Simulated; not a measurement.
armchair graphene nanoribbon (N = 11, H edges): electronic bands.

Computed with an electronic-structure code: DFT PBE, plane waves, PAW; relaxation at a fixed period. Settings: stretch 1.02, cutoff 420 eV, 1×1×14 k-mesh, Fermi-Dirac occupations, smearing width 0.05 eV, PAW set soft 2. Values taken over the cell's volume include its vacuum. The program's warnings: stress SCF threshold loose.

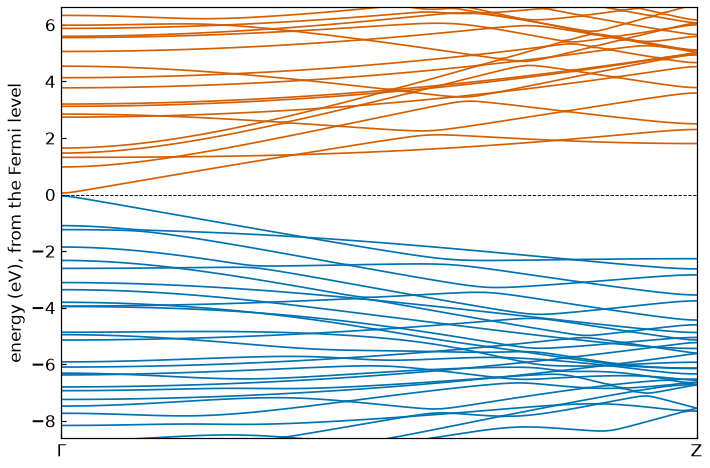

Electronic bands along the path; lines of filled and empty bands in two colours.

Q: What does this show?

The 92 valence electrons fill 46 bands exactly, which allows a gap. The path shows a direct gap of 0.10 eV (valence top at Γ, conduction bottom at Γ).

Electronic bands along the path, in eV, zero at the Fermi level; v1 is the highest filled band, c1 the lowest empty one:

```
point     v4     v3     v2     v1    c1    c2    c3    c4
    Γ  -1.86  -1.24  -1.10  -0.05  0.05  0.97  1.31  1.47
    Z  -3.55  -2.84  -2.63  -2.27  1.80  2.30  2.50  3.59
```

Run time: 55 s on 4 threads of Intel Xeon Platinum 8259CL at 2.50GHz (Skylake/Cascade Lake), shared host (relaxation of atoms and bands, PBE, H2C11, 26 atoms, k-mesh 1×1×14, cutoff 420 eV).

[Logs are printed without paths, hosts, clocks, repeated set-up lines and the standing remarks that a program may print on its own settings, such as how far it seeks lower states.]

[Hosts, paths, dates, database ids (printed as entryN), source tags and the programs' standing remarks are cut or masked in the printed files.]
